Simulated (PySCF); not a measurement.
# C4H6N2 (2-methylimidazole): levels of theory compared

Aim: a comparison of 4 runs (B3LYP/def2-SVP, M06-L/def2-SVP, PBE0/def2-SVP, TPSS/def2-SVP) of C4H6N2 (2-methylimidazole). The job is set up through a Python script.

Program for the calculation: PySCF 2.14.0.

1 further run of the same task is left out (set aside as unsound or not needed).

### Step 1. The system as given

The species is C4H6N2 (12 atoms), meant as a singlet with charge 0. As SMILES, `Cc1ncc[nH]1`. Geometry: relaxed at GFN2-xTB.

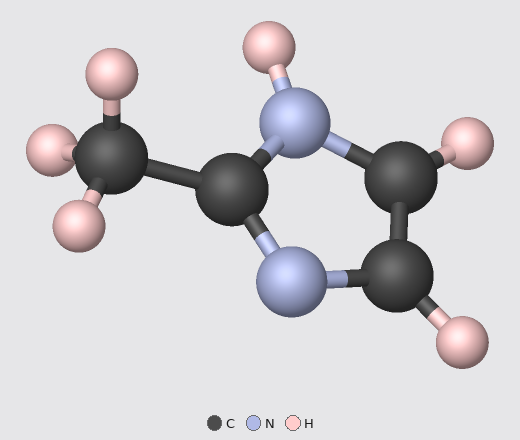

Viewed from a chosen angle; carbon dark grey, nitrogen light blue, hydrogen pink.

### Step 2. The energy at B3LYP/def2-SVP (run 1)

Contents of input.py:

```python
from pyscf import gto, dft

mol = gto.M(
    atom='''
C     -1.714114    -1.339211     2.823024
C     -0.096848    -0.348711     0.757270
N      2.368072    -0.269456     0.750845
C      3.051435     0.776092    -1.496172
C      0.957562     1.343180    -2.882399
N     -1.054864     0.616580    -1.426441
H     -0.510453    -2.063486     4.316947
H     -2.922991    -2.858419     2.136014
H     -2.912710     0.150781     3.587494
H      5.002710     1.047872    -1.960874
H      0.724502     2.168612    -4.714016
H     -2.892320     0.776167    -1.891654
''',
    unit='bohr',
    spin=0,
    basis='def2-svp',
    max_memory=1860,
    charge=0,
    verbose=4,
)

ks = dft.RKS(mol)
ks.xc = 'b3lyp'
ks.conv_tol = 1e-10
ks.grids.level = 5
ks.kernel()
if not ks.converged:
    ks = ks.newton().run(ks.mo_coeff, ks.mo_occ)

etot = ks.e_tot
print('Final energy', etot)
```

Launch:

```sh
$ OMP_NUM_THREADS=1 python input.py
```

Log:

```text
PySCF version 2.14.0

[... 82 lines left out ...]
converged SCF energy = -265.346607752056
Final energy -265.34660775205634
```

It took 67 s on 1 thread of Intel Xeon at 2.70GHz, shared host; peak memory 0.62 GiB.

### Step 3. A single-point energy at M06-L/def2-SVP (run 2)

Contents of job.py:

```python
from pyscf import gto, dft

mol = gto.M(
    atom='''
C       -0.907070      -0.708680       1.493880
C       -0.051250      -0.184530       0.400730
N        1.253130      -0.142590       0.397330
C        1.614750       0.410690      -0.791740
C        0.506720       0.710780      -1.525300
N       -0.558210       0.326280      -0.754840
H       -0.270120      -1.091950       2.284430
H       -1.546780      -1.512610       1.130330
H       -1.541340       0.079790       1.898420
H        2.647320       0.554510      -1.037650
H        0.383390       1.147580      -2.494550
H       -1.530550       0.410730      -1.001020
''',
    max_memory=1860,
    basis='def2-svp',
    verbose=3,
)

mf = dft.RKS(mol)
mf.xc = 'm06-l'
mf.conv_tol = 1e-10
mf.grids.level = 5
mf.kernel()
if not mf.converged:
    mf = mf.newton().run(mf.mo_coeff, mf.mo_occ)

etot = mf.e_tot
print(f'total energy: {etot:.8f} hartree')
```

Launch:

```sh
$ OMP_NUM_THREADS=1 python job.py
```

Log:

```text
converged SCF energy = -265.312850366502
total energy: -265.31285037 hartree
```

Wall time 68 s (1 thread of Intel Xeon at 2.70GHz, shared host); peak memory 0.68 GiB.

### Step 4. The energy at PBE0/def2-SVP (run 3)

Contents of input.py:

```python
from pyscf import gto, dft

system = gto.M(
    atom='''
C       -0.907070      -0.708680       1.493880
C       -0.051250      -0.184530       0.400730
N        1.253130      -0.142590       0.397330
C        1.614750       0.410690      -0.791740
C        0.506720       0.710780      -1.525300
N       -0.558210       0.326280      -0.754840
H       -0.270120      -1.091950       2.284430
H       -1.546780      -1.512610       1.130330
H       -1.541340       0.079790       1.898420
H        2.647320       0.554510      -1.037650
H        0.383390       1.147580      -2.494550
H       -1.530550       0.410730      -1.001020
''',
    verbose=3,
    basis='def2-svp',
    max_memory=1860,
)

myscf = dft.RKS(system)
myscf.xc = 'pbe0'
myscf.grids.level = 5
myscf.conv_tol = 1e-10
myscf.kernel()
if not myscf.converged:
    myscf = myscf.newton().run(myscf.mo_coeff, myscf.mo_occ)

etot = myscf.e_tot
print('E(%s) = %.9f' % ('PBE0', etot))
```

Launch:

```sh
$ OMP_NUM_THREADS=1 python input.py
```

Log:

```text
converged SCF energy = -265.042327165416
E(PBE0) = -265.042327165
```

Run time: 44 s. Hardware: 1 thread of Intel Xeon at 2.70GHz, shared host; peak memory 0.62 GiB.

### Step 5. The energy at TPSS/def2-SVP (run 4)

Contents of run.py:

```python
# Cc1ncc[nH]1
from pyscf import gto, dft

molecule = gto.M(
    atom='''
C       -0.907070      -0.708680       1.493880
C       -0.051250      -0.184530       0.400730
N        1.253130      -0.142590       0.397330
C        1.614750       0.410690      -0.791740
C        0.506720       0.710780      -1.525300
N       -0.558210       0.326280      -0.754840
H       -0.270120      -1.091950       2.284430
H       -1.546780      -1.512610       1.130330
H       -1.541340       0.079790       1.898420
H        2.647320       0.554510      -1.037650
H        0.383390       1.147580      -2.494550
H       -1.530550       0.410730      -1.001020
''',
    charge=0,
    max_memory=1860,
    verbose=3,
    basis='def2-svp',
)

calc0 = dft.RKS(molecule)
calc0.xc = 'tpss'
calc0.conv_tol = 1e-10
calc0.grids.level = 5
calc0.kernel()
if not calc0.converged:
    calc0 = calc0.newton().run(calc0.mo_coeff, calc0.mo_occ)

e_tot = calc0.e_tot
print('E(%s) = %.9f' % ('TPSS', e_tot))
```

Launch:

```sh
$ OMP_NUM_THREADS=1 python run.py
```

Log:

```text
converged SCF energy = -265.396324707769
E(TPSS) = -265.396324708
```

Wall time 71 s (1 thread of Intel Xeon at 2.70GHz, shared host); peak memory 0.68 GiB.

### Step 6. All runs side by side

```tsv
run	level	energy (Eh)	dipole moment (D)	HOMO energy (eV)	LUMO energy (eV)	wall time
1	B3LYP/def2-SVP	-265.346608	3.60	-6.03	0.82	67 s
2	M06-L/def2-SVP	-265.312850	3.61	-5.39	0.20	68 s
3	PBE0/def2-SVP	-265.042327	3.66	-6.29	1.02	44 s
4	TPSS/def2-SVP	-265.396325	3.56	-5.21	0.20	71 s
```

### Step 7. Outcome

```
            quantity          value
 run 4: total energy  -265.39632 Eh
run 4: dipole moment         3.56 D
  run 4: HOMO energy       -5.21 eV
  run 4: LUMO energy        0.20 eV
run 4: HOMO–LUMO gap        5.41 eV
```

What this shows: The dipole moment (its size) runs from 3.56 D (TPSS/def2-SVP) to 3.66 D (PBE0/def2-SVP). The HOMO–LUMO gap runs from 5.41 eV (TPSS/def2-SVP) to 7.31 eV (PBE0/def2-SVP). Totals of different functionals can't be ranked against each other. All runs together took 4.2 min, the longest 71 s.
